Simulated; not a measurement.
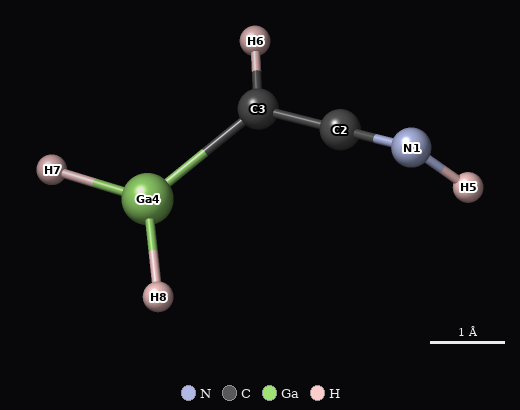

**Figure 1.** The structure as given in the input (ball-and-stick view, seen at a tilt; atoms are numbered from 1 in the order of the input). Sticks mark near contacts. Bond lengths as drawn: C–C 1.32 Å, C–Ga 1.94 Å, C–H 1.09 Å, C–N 1.22 Å, Ga–H 1.57 Å and H–N 1.02 Å.

# Run report: C2H4GaN, frequency calculation

The run: frequency calculation of C2H4GaN, SMILES N=C=[CH][GaH2]. Method and program: B3LYP/6-31G*, RKS.

The geometry was optimised with B3LYP/6-31G*. Figures and captions count atoms from 1; the log counts them from 0 in places.

Input:
```yaml
basis:
  gaussian:
    orbitals: "6-31G*"
crystal:
  periodic: [false, false, false]
  atoms:
    - {symbol: N, position_ang: [0.350513, 2.094827, -0.854796]}
    - {symbol: C, position_ang: [0.366430, 1.129755, -0.100896]}
    - {symbol: C, position_ang: [0.466483, 0.024134, 0.612191]}
    - {symbol: Ga, position_ang: [-0.385754, -1.609485, 0.004118]}
    - {symbol: H, position_ang: [-0.403498, 2.775352, -0.761110]}
    - {symbol: H, position_ang: [1.031122, 0.059820, 1.540743]}
    - {symbol: H, position_ang: [-0.222297, -2.893427, 0.896816]}
    - {symbol: H, position_ang: [-1.202899, -1.580975, -1.337064]}
hamiltonian:
  xc: {name: B3LYP}
phonons:
  temperatures: {t_min: 298.15, t_max: 298.15, t_step: 1}
```

Machine: 1 thread of Arm Neoverse N1, 112 GiB of memory available, shared host.

Run as:
```bash
dft run in.yaml --threads 1 --pin off --max-ram 3480MiB --events-out events.jsonl --progress --plain --runs-dir runs
```

What the program printed:
```
Functional definition: B3LYP
  name "B3LYP"
  parameter a0 = 0.2
  parameter ax = 0.72
  parameter ac = 0.81
  exchange = (1 - a0 - ax)*slater_x + ax*b88_x + a0*exact_x
  correlation = (1 - ac)*vwn_rpa_c + ac*lyp_c
971 factors; integrals over basis functions are off by at most 3.1e-4 eV
mean field evaluation 1: about -55993.1204 eV, gradient 5.5e1 eV
mean field evaluation 2: about -55980.6586 eV, gradient 8.5e1 eV
mean field evaluation 4: about -55999.0744 eV, gradient 1.1e1 eV
mean field evaluation 8: about -55999.3896 eV, gradient 2.0e-1 eV
mean field evaluation 16: about -55999.3897 eV, gradient 2.8e-5 eV
mean field -55999.38965852 eV, -2057.9396122010 hartree, gradient 2.8e-5 eV, S^2 0.000000; 0 other end points of the search recorded, 0 dependent functions left out
the calculation of the forces begins
reference -55999.38992084 eV, -2057.9396218412 hartree; 27, 27 occupied and 61, 61 virtual orbitals, 971 factors
these checks for a lower state are left out or cut short: stability, starts, cluster_reference, orbital_swaps, neighbouring_geometries, increment
971 factors; integrals over basis functions are off by at most 3.1e-4 eV
mean field -55999.38957583 eV, -2057.9396091622 hartree, gradient 1.3e-6 eV, S^2 0.000000; 0 other end points of the search recorded, 0 dependent functions left out
[... from here on the field's lines of each further geometry are left out, up to the last ...]
the calculation of the forces begins
reference -55999.38988899 eV, -2057.9396206708 hartree; 27, 27 occupied and 61, 61 virtual orbitals, 971 factors
these checks for a lower state are left out or cut short: stability, starts, cluster_reference, orbital_swaps, neighbouring_geometries, increment
971 factors; integrals over basis functions are off by at most 3.1e-4 eV
mean field -55999.38962628 eV, -2057.9396110162 hartree, gradient 1.6e-6 eV, S^2 0.000000; 0 other end points of the search recorded, 0 dependent functions left out
the calculation of the forces begins
reference -55999.38988863 eV, -2057.9396206573 hartree; 27, 27 occupied and 61, 61 virtual orbitals, 971 factors
Total energy: -55999.38992084 eV, -2057.9396218412 hartree
Atom 0 at     0.350513     2.094827    -0.854796 Å, force     0.000826     0.000066    -0.001001 eV/Å
Atom 1 at     0.366430     1.129755    -0.100896 Å, force     0.000260    -0.000258    -0.000049 eV/Å
Atom 2 at     0.466483     0.024134     0.612191 Å, force    -0.000032     0.000503    -0.001252 eV/Å
Atom 3 at    -0.385754    -1.609485     0.004118 Å, force    -0.000515     0.001881     0.001085 eV/Å
Atom 4 at    -0.403498     2.775352    -0.761110 Å, force    -0.000649    -0.001135     0.001310 eV/Å
Atom 5 at     1.031122     0.059820     1.540743 Å, force    -0.000318     0.000077     0.000285 eV/Å
Atom 6 at    -0.222297    -2.893427     0.896816 Å, force    -0.000141    -0.000813    -0.000493 eV/Å
Atom 7 at    -1.202899    -1.580975    -1.337064 Å, force     0.000568    -0.000320     0.000115 eV/Å
Dipole moment:    -0.176724     0.199895     0.211207 e Å
Vibrations: 127.14 187.16 435.66 449.53 470.21 501.62 597.97 690.65 741.27 827.89 959.25 1082.58 1278.71 1932.69 1943.37 2105.74 3188.10 3500.17 cm⁻¹, zero-point energy 1.303056 eV
```

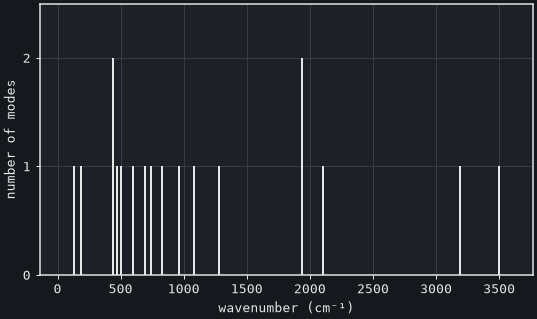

**Figure 2.** Harmonic vibrational wavenumbers from the force constants; neighbouring modes closer than 15 cm⁻¹ are counted in one stick. 18 modes from 127 to 3500 cm⁻¹, none imaginary.

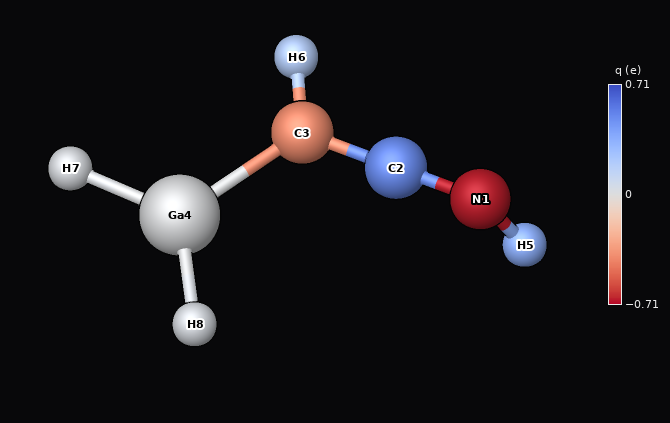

**Figure 3.** Mulliken charges, as the colour of each atom (ball-and-stick view, seen at a tilt; atoms are numbered from 1 in the order of the input). By element: N −0.67, C −0.39 to +0.49, Ga +0.01 and H +0.02 to +0.34 e.

Summary:

| quantity | value |
| --- | --- |
| outcome | converged |
| total energy | −2057.939622 hartree |
| basis functions | 88 |
| largest force | 0.002 eV/Å |
| zero-point energy | 0.047886 hartree |
| dipole moment | 1.63 D |
| wavenumbers, lowest and highest | 127 and 3500 cm⁻¹ |
| wall time | 4 min |
| peak memory | 0.18 GiB |
